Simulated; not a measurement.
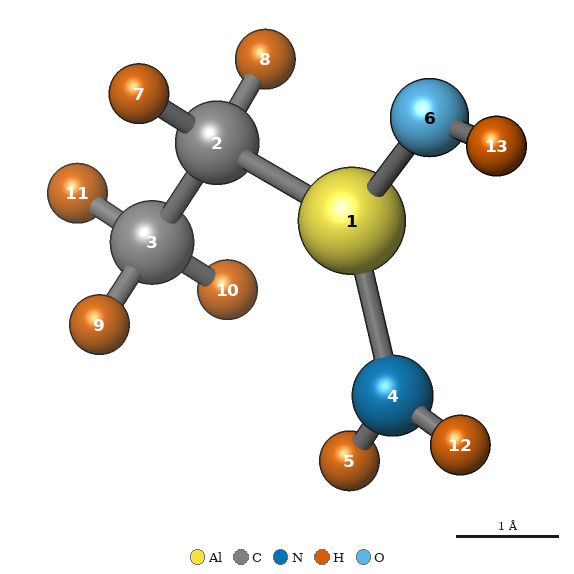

Numbered structure. The geometry was computed by an optimisation with PBE0-D4/def2-TZVP.

List the bonds and their lengths.

```
  bond  length (Å)
Al1–C2       1.950
Al1–N4       1.772
Al1–O6       1.701
 C2–C3       1.529
 C2–H7       1.097
 C2–H8       1.097
 C3–H9       1.094
C3–H10       1.094
C3–H11       1.094
 N4–H5       1.007
N4–H12       1.006
O6–H13       0.954
```

Cost: the PBE0-D4/def2-TZVP run behind this (13 atoms in its input) took 2 min of wall time on 8 threads of virtual AMD Turin. The host was shared, and the program was a development build.
